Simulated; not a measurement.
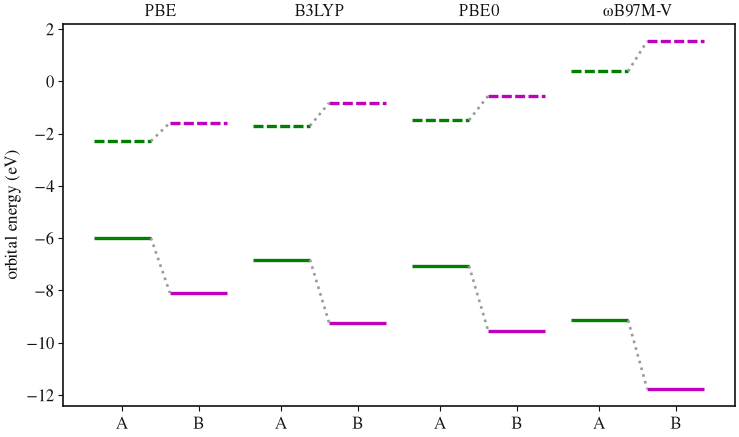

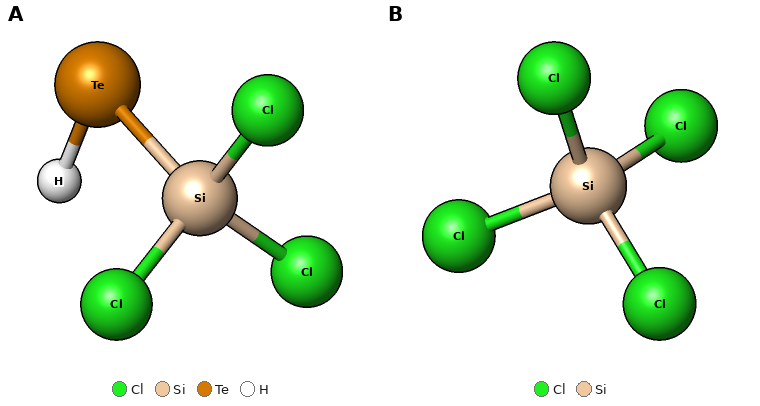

One change: A, SiHTeCl₃ (SMILES Cl[Si](Cl)(Cl)[TeH]), becomes B, SiCl₄ (SMILES Cl[Si](Cl)(Cl)Cl). TeH on Si is replaced by Cl. HOMO (solid) and LUMO (dashed) computed in def2-TZVPP at PBE0-D4/def2-TZVP geometries, both minima by their frequencies, gas phase. Empty levels above zero depend strongly on the basis.

What does the change do to HOMO and LUMO?

PBE: the HOMO falls by 2.11 eV, the LUMO rises by 0.71 eV, and the separation goes from 3.70 to 6.52 eV. B3LYP: the HOMO falls by 2.41 eV, the LUMO rises by 0.88 eV, and the separation goes from 5.12 to 8.41 eV. PBE0: the HOMO falls by 2.48 eV, the LUMO rises by 0.93 eV, and the separation goes from 5.58 to 8.98 eV. ωB97M-V: the HOMO falls by 2.63 eV, the LUMO rises by 1.15 eV, and the separation goes from 9.53 to 13.31 eV.

Do the functionals agree on the effect?

They agree on the direction for both levels; the HOMO shift lies between −2.63 and −2.11 eV and the LUMO shift between 0.71 and 1.15 eV, while the separations themselves differ by up to 6.8 eV between functionals.

Note: core potentials past krypton; spin-orbit coupling is left out, and with Te it can shift these values.
